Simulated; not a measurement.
# The crystal structure of Al₃Ga₅As₈

Al₃Ga₅As₈ in the tetragonal space group I4̄m2, with a = 8.021 Å and c = 11.337 Å. Cell and atoms were relaxed with r²SCAN.

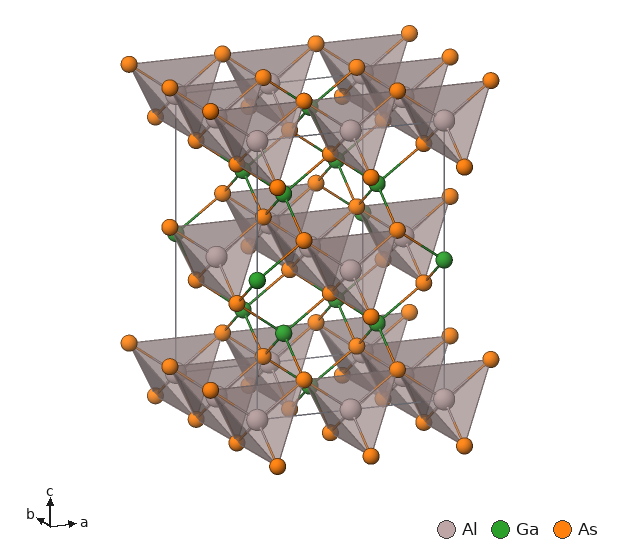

The Al atoms sit inside the shaded polyhedra. The frame is the conventional cell. Atoms beyond the cell are drawn where they complete the neighbours of those inside.

Each Al has four As neighbours, 2.45–2.46 Å away, at the corners of a regular tetrahedron. Around each Ga lie four As, at the corners of a regular tetrahedron, 2.46 Å away. The AlAs₄ tetrahedra share corners with one another. The GaAs₄ tetrahedra share corners with one another. Taken together, the bonds run through the whole crystal in three dimensions.

With 2 formula units in a cell of 729.3 Å³ the density is 4.69 g/cm³. The structure was constructed for the calculation and doesn't come from an experiment.

The run (cell relaxation, r2SCAN, Al3Ga5As8, 16 atoms, k-mesh 4×4×4, cutoff 500 eV) took 2.6 min on 4 threads of Intel Xeon at 2.50GHz (Skylake/Cascade Lake), shared host.
